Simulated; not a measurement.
# Simulated scanning tunnelling microscopy of two layers of In₂S₂

Constant-current images of two layers of In₂S₂, simulated with PBE-D3(BJ), 18 × 18 k-points in the plane, at a sample bias of −1.5 V and +1.5 V. Heights count from the topmost atom.

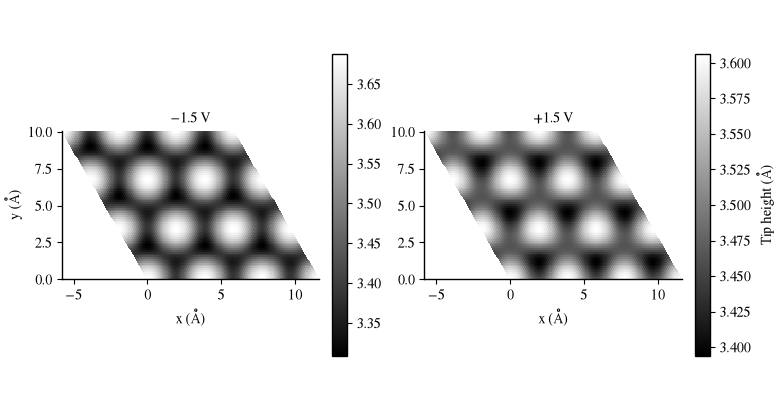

At −1.5 V, where electrons tunnel out of filled states of the sample, the tip stands highest over an S atom of the outermost layer, and its height varies by 0.38 Å. At +1.5 V, where electrons tunnel into empty states of the sample, the tip stands highest over an S atom of the outermost layer, and its height varies by 0.21 Å. Both polarities show the maximum at the same kind of site. The images rest on the density of states at the tip's centre (Tersoff–Hamann), without a real tip's shape or forces. The sheet is a model: the run doesn't tell whether it can be made.

Measured cost: 38 s on 4 threads of Arm Neoverse V1, shared host (SCF and DOS, PBE-D3(BJ), InS, 8 atoms, k-mesh 18×18×1, cutoff 420 eV).
